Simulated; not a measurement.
# Calculations on C$_{2}$H$_{5}$NOSi

## 1. Relaxation

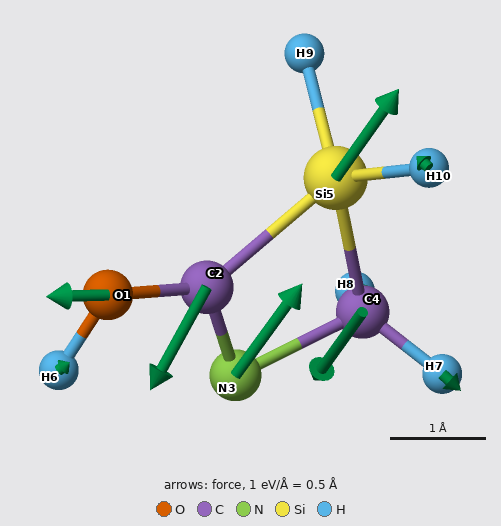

Starting geometry of C2H5NOSi with the computed forces as green arrows. Style: ball-and-stick. Shown at a tilt.

The run was meant to prepare an end point of a later path (torsion) calculation, from a guessed geometry; whether the relaxed structure still is that end point isn't judged here.

Theory: RKS PBE0-D4/6-31G* in the program.

The input:
```yaml
crystal:
  periodic: [false, false, false]
  atoms:
    - { symbol: O, position_ang: [-0.9311, 0.4228, 1.9988] }
    - { symbol: C, position_ang: [-0.4724, 0.1312, 0.804] }
    - { symbol: "N", position_ang: [-1.0319, -0.7586, 0.0261] }
    - { symbol: C, position_ang: [0.0603, -0.6722, -1.086] }
    - { symbol: Si, position_ang: [0.9391, 0.6303, -0.1825] }
    - { symbol: H, position_ang: [-1.7766, -0.0585, 2.1232] }
    - { symbol: H, position_ang: [0.5407, -1.6267, -1.2296] }
    - { symbol: H, position_ang: [-0.4419, -0.3495, -2.0262] }
    - { symbol: H, position_ang: [0.9021, 2.0079, -0.7543] }
    - { symbol: H, position_ang: [2.2947, 0.2221, 0.3295] }
basis:
  gaussian: { orbitals: "6-31G*" }
hamiltonian:
  xc: pbe0
  dispersion: d4
relax:
  f_tol: 0.015
  max_steps: 40
```

Command:
```bash
dft run input.yaml --threads 1 --pin off --max-ram 2048MiB --backend cpu --events-out ev --progress --plain --runs-dir out
```

Is this structure relaxed? If not, where do the atoms go?

It isn't relaxed: the largest force vector, on C4, is 2.97 eV/Å. The final displacements follow the starting forces only in part (cosine between the two patterns 0.48). The largest moves after the best rigid fit, 0.12 Å, are those of H9 and H10. By element the largest moves are H 0.12 Å, O 0.09 Å, N 0.08 Å, C 0.07 Å, Si 0.06 Å. Among the contacts that change: C4–Si5 1.812 → 1.909 Å, C2–Si5 1.793 → 1.880 Å, N3–C4 1.561 → 1.491 Å, C2–N3 1.308 → 1.287 Å. Among the angles between lasting bonds that change: C2–N3–C4 95.0° → 102.9°, C4–Si5–H10 114.3° → 119.4°, H9–Si5–H10 113.8° → 108.7°. After 5 geometry steps the energy has fallen by 0.346 eV. The largest force component goes from 2.5 to 0.0092 eV/Å. Cost: 25 s on 1 thread of Arm Neoverse V2, on a shared host, peak memory 0.18 GiB.

## 2. Relaxation

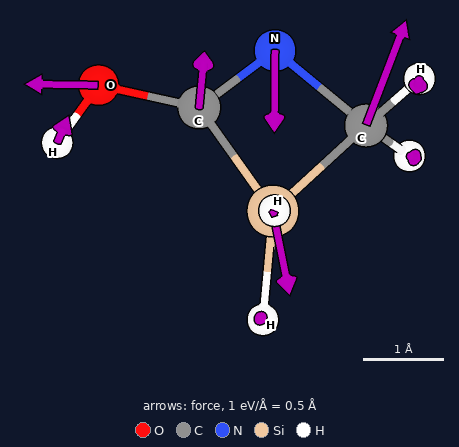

Starting geometry of C₂H₅NOSi with the computed forces as purple arrows. The picture is a ball-and-stick view, seen at a tilt.

The run was meant to prepare an end point of a later path (torsion) calculation, from a guessed geometry; whether the relaxed structure still is that end point isn't judged here.

These are results of an electronic-structure code, RKS PBE0-D4/6-31G*, not measurements. Set-up: no spin polarisation; force threshold 0.015 eV/Å; at most 40 steps.

Q: Is this structure relaxed? If not, where do the atoms go?

A: It isn't relaxed: the largest force vector, on a C atom, is 2.89 eV/Å. The final displacements follow the starting forces only in part (cosine between the two patterns 0.41). The energy falls by 9.28 kcal/mol in 5 accepted moves (6 points after the start). Largest force component: 2.8 eV/Å at the start, 0.0061 eV/Å at the end. The line search rejected the trial step at point 3 of the run, counted from 0. The atom that moves furthest after the best rigid fit is an H atom (0.20 Å). Largest moves by element: H 0.20 Å, N 0.10 Å, Si 0.10 Å, O 0.09 Å, C 0.07 Å. Some distances before and after: C–Si 1.793 → 1.890 Å, C–Si 1.812 → 1.902 Å, C–N 1.561 → 1.488 Å, C–O 1.313 → 1.341 Å. Among the angles between lasting bonds that change: C–N–C 95.0° → 103.2°, O–C–Si 135.6° → 141.6°, H–Si–H 113.8° → 107.9°. Cost: 29 s on 1 thread of Arm Neoverse V2, on a shared host, peak memory 0.18 GiB.

## 3. Path

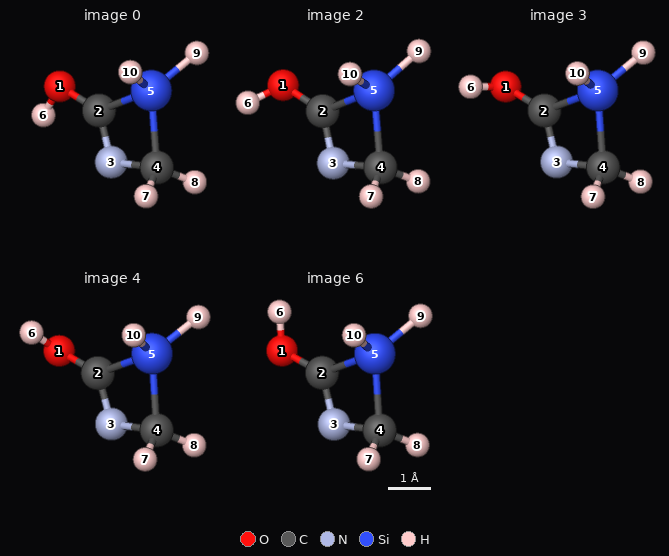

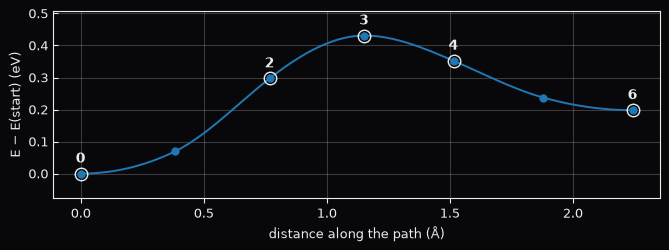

A nudged-elastic-band calculation for C2H5NOSi. Images are numbered from 0 (start) to 6 (end). A ball-and-stick model, seen from a free direction.

These are results of RKS PBE0-D4/6-31G* in the program, not measurements. Settings: 5 movable images; climbing image; force threshold 0.05 eV/Å; iteration limit 60; starting path through a guess of the saddle point.

### Describe the mechanism and the energy profile.

The energy climbs by 0.43 eV to image 3 and then falls by 0.23 eV, so the end point sits at +0.20 eV. The motion is a rotation about the O1–C2 bond by about 180°. No bond forms or breaks between the ends. Bond angles that change up to the highest image, for instance: C2–O1–H6 106.6° → 109.6°. The band is converged. At the top, the vibrational analysis gives one imaginary mode (505i cm⁻¹), as a transition state must have.
